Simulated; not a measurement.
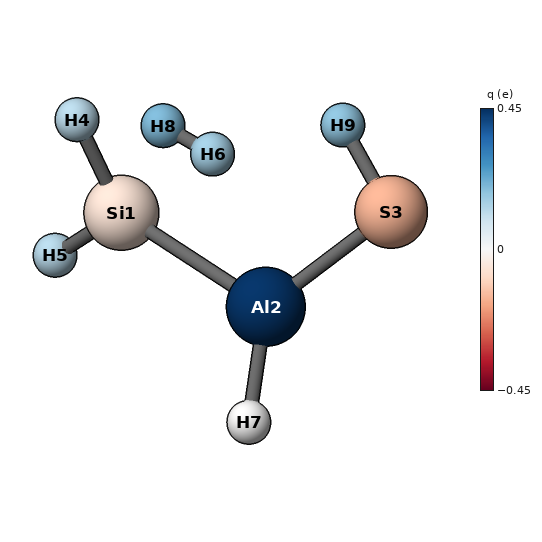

Atoms are coloured by their Mulliken charges. The species has charge +1 and is a spin singlet. The computed structure is the end point of a PBE0-D4/def2-TZVP optimisation. No frequency run is at hand to confirm it as a minimum. Method: RKS PBE0-D4/def2-TZVP.

List the Mulliken charges.

| atom | value (e) |
| --- | --- |
| Si1 | −0.06 |
| Al2 | 0.44 |
| S3 | −0.15 |
| H4 | 0.12 |
| H5 | 0.12 |
| H6 | 0.15 |
| H7 | 0.00 |
| H8 | 0.20 |
| H9 | 0.18 |

Mulliken values depend strongly on the basis set and can even reverse the polarity of a bond.

Run time: the PBE0-D4/def2-TZVP run behind this (9 atoms in its input) needed 35 s of wall time on 2 threads of Arm Neoverse V1. The host was shared, and the program was a development build.
